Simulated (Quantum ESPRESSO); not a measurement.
# GeI₂: electron bands

A single layer of GeI₂ with a hexagonal cell, 3.5 Å from its lowest to its highest nuclei; a = 4.297 Å in the plane. The plot shows bands taken from a PBE calculation with spin–orbit coupling by Quantum ESPRESSO (a plane-wave cutoff of 1578 eV). Dots are the computed points. Zero is the top of the valence band.

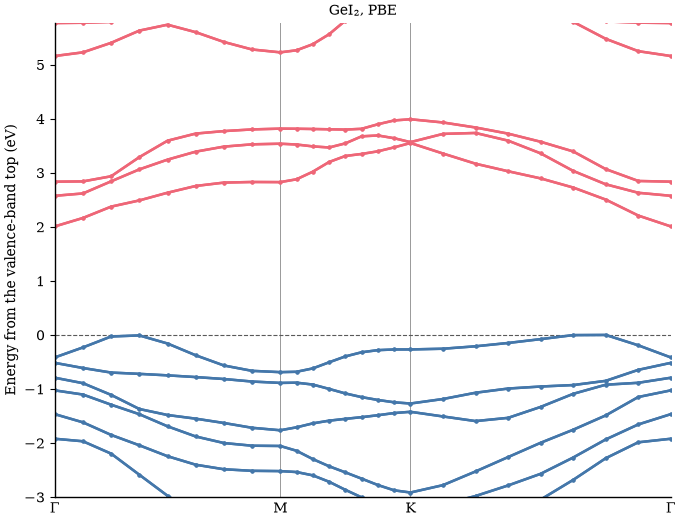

**Where on the path does the valence band peak?** Between Γ and K (about 25 % of the way from Γ). Another maximum, between Γ and M (about 38 % of the way from Γ), lies only 9 meV lower.

**Where does the lowest empty state lie?** At Γ.

**Is the gap on this path direct, and how large is it?** Indirect, 2.01 eV; the smallest vertical gap is 2.40 eV.

Gaps from PBE tend to fall short of measured ones, often by a third or more.

Wall times in the study that this comes from, which may hold more runs than are used here (Quantum ESPRESSO's pw.x, PBE, spin-orbit, GeI2, 3 atoms, cutoff 116 Ry), all on 8 MPI ranks of Arm Neoverse V1, shared host:

| run | k-mesh | wall time |
| --- | --- | --- |
| SCF | 9×9×1 | 3.5 min |
| bands at fixed density | – | 1.8 min |

Each time is that of one step. Some steps read the files of earlier runs, which need not all be listed here.

[This study's Quantum ESPRESSO runs used version 7.5.]
